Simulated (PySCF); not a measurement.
## Electronic structure of C₃H₄FN in real space

```csv
atom,x (Å),y (Å),z (Å)
F,1.5236,0.5523,1.2068
C,1.2875,-0.2192,0.0979
C,-0.1178,-0.1869,-0.2918
N,-0.9777,-0.5974,-1.1093
C,-1.4540,0.3191,-0.0231
H,1.5943,-1.2449,0.3407
H,1.9189,0.1686,-0.7121
H,-2.0463,-0.1159,0.7704
H,-1.7149,1.3302,-0.3048
```

Geometry: GFN2-xTB.

Theory: PBE0/def2-SVPD, SCF density, gas phase in PySCF.

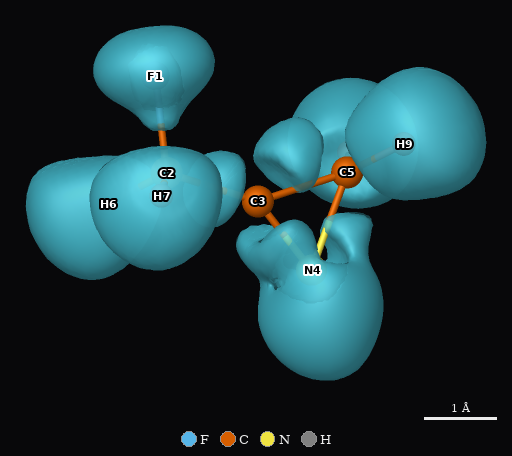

Figure 1. Isosurface of the ELF at 0.75 (cyan), seen at a tilt. Only the valence region is drawn (cores and ρ < 0.01 e/Å³ removed).

**Describe the localisation domains.**

At this value the surface marks out two regions between bonded C–C atoms (shared pairs), four regions around hydrogen nuclei, one region on F in which the atom's valence shell and bonds are merged and one region on N in which the atom's valence shell and bonds are merged.


C–N (1.26 Å): the ELF peaks at about 0.85 between the atoms (a multiple bond). C–F (1.37 Å): the ELF peaks at about 0.85 between the atoms; a polar covalent bond.

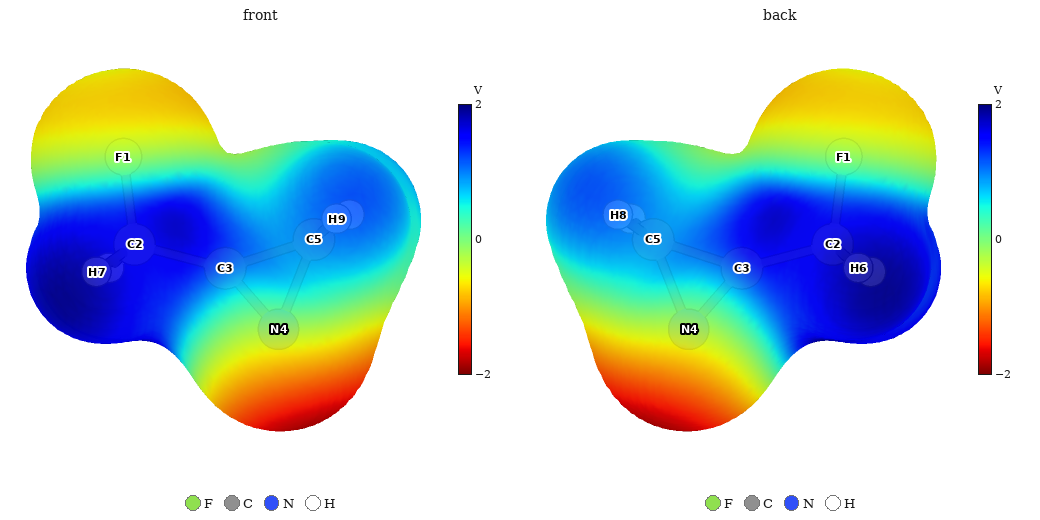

Figure 2. The molecular electrostatic potential painted on the density surface at 0.004 e/bohr³, seen from the front and from behind; the colour scale runs from red (negative) to blue (positive).

**Which sites attract a positive test charge, and which a negative one?**

A positive charge is drawn to the negative regions and a negative charge to the positive ones. The most negative region (about −1.8 V) lies over N4, the most positive (about +1.9 V) over C2, H6 and H7. N4 is a likely acceptor of a hydrogen bond.

Time and hardware: the TDDFT PBE0/def2-SVPD run behind this (9 atoms in its input) needed 8 s of wall time on one thread of AMD EPYC 7R13, with a peak memory of 0.56 GiB. The host was shared with other jobs.
